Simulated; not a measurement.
# The band structure of SnS₂

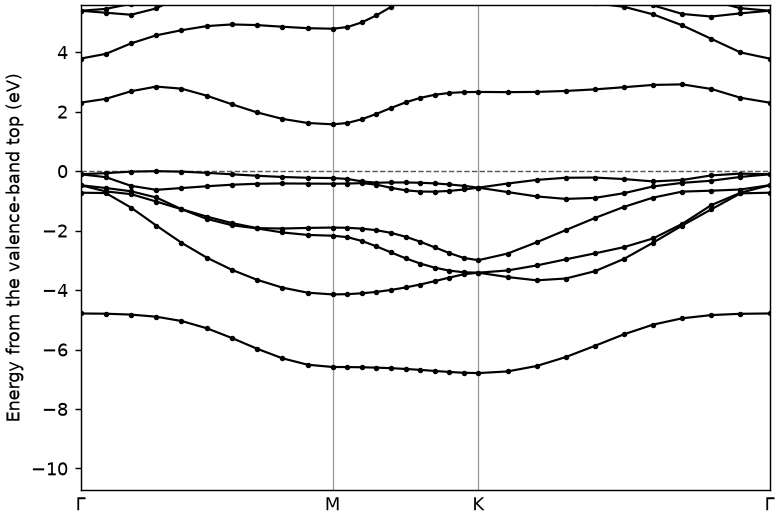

A single layer of SnS₂ with a hexagonal cell, 3.0 Å from its lowest to its highest nuclei; a = 3.705 Å in the plane. These bands were calculated with the PBE functional (a plane-wave cutoff of 420 eV and 6 × 6 × 1 k-points). Dots are the computed points. Zero is the top of the valence band.

Along this path the valence-band top lies between Γ and M (about 30 % of the way from Γ) and the conduction-band bottom at M. That makes an indirect gap of 1.57 eV. Vertical transitions start at 1.81 eV, at M. The top valence bands (5 of them) reach down to −4.1 eV. A gap of 0.6 eV parts them from the next set. PBE as a rule gives too small a gap, so the measured one is probably larger. Spin–orbit coupling is left out.

Measured cost: 1.5 s on 8 threads of Intel Xeon 6975P-C (Granite Rapids), shared host (SCF and bands, PBE, SnS2, 3 atoms, k-mesh 6×6×1, cutoff 420 eV).
